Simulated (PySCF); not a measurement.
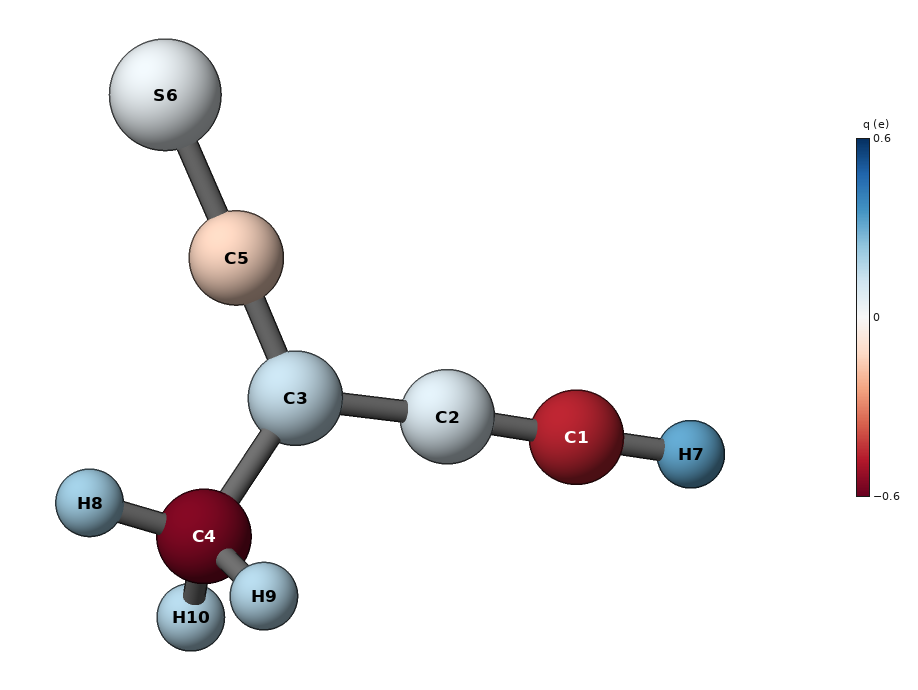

Atoms are coloured by their ESP-fitted charges. The computed structure is the end point of a PBE0-D3(BJ)/def2-SVP optimisation. No frequency run is at hand to confirm it as a minimum. Method: PBE0/pcSseg-1, gas phase (PySCF 2.14.0).

Question: Which atom carries the highest charge (most positive or least negative)?

Answer: H7 (0.31 e).

Question: And the lowest?

Answer: C4 (−0.56 e).

Give the ESP-fitted charges atom by atom.

| atom | value (e) |
| --- | --- |
| C1 | −0.46 |
| C2 | 0.08 |
| C3 | 0.14 |
| C4 | −0.56 |
| C5 | −0.13 |
| S6 | 0.04 |
| H7 | 0.31 |
| H8 | 0.22 |
| H9 | 0.18 |
| H10 | 0.18 |

Cost: the PBE0/pcSseg-1 NMR shielding run behind this (10 atoms in its input) took 11 s (wall time) on one thread (processor not recorded).
